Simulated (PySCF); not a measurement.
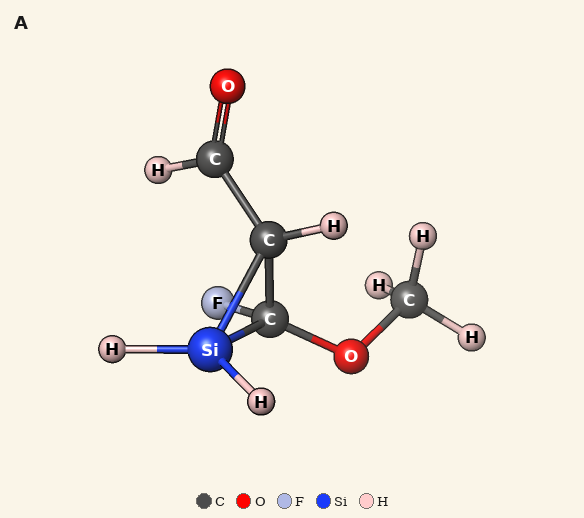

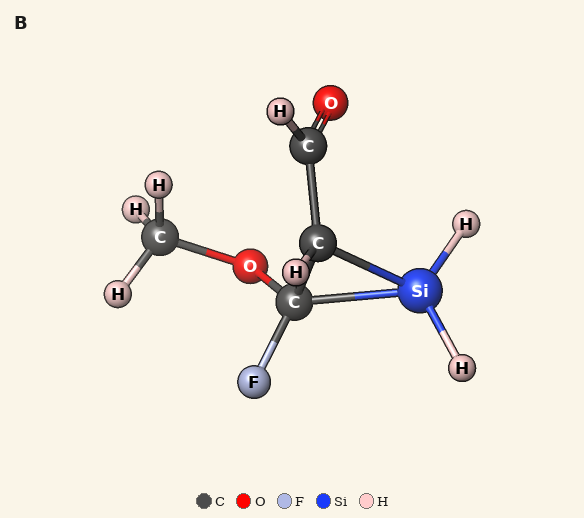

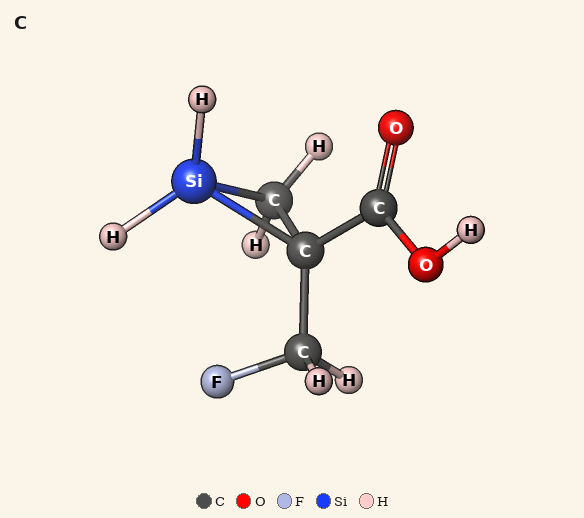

3 stationary structures of one formula. Geometries: GFN2-xTB. Electronic energies: CAM-B3LYP/def2-SVPD (PySCF 2.14.0), without zero-point energy. No frequency run is at hand to confirm each as a minimum. Each is one conformer, not always the lowest.

> Rank them by energy, lowest first.

C is lowest; A lies 36.3 kcal/mol above it, B lies 38.8 kcal/mol above it. A is `CO[C@@]1(F)[SiH2][C@@H]1C=O`, B is `CO[C@@]1(F)[SiH2][C@H]1C=O`, C is `O=C(O)[C@]1(CF)C[SiH2]1`.

The geometry is semi-empirical. Around Si such bond lengths and angles can be off by a tenth of an ångström or more and by several degrees, and values that hang on the shape move with them.

Time and hardware: 3 timed runs behind this (TDDFT CAM-B3LYP/def2-SVPD; inputs of 15 atoms) took 63 to 67 s of wall time each, on one thread of AMD EPYC 7R43. The hosts were shared with other jobs.
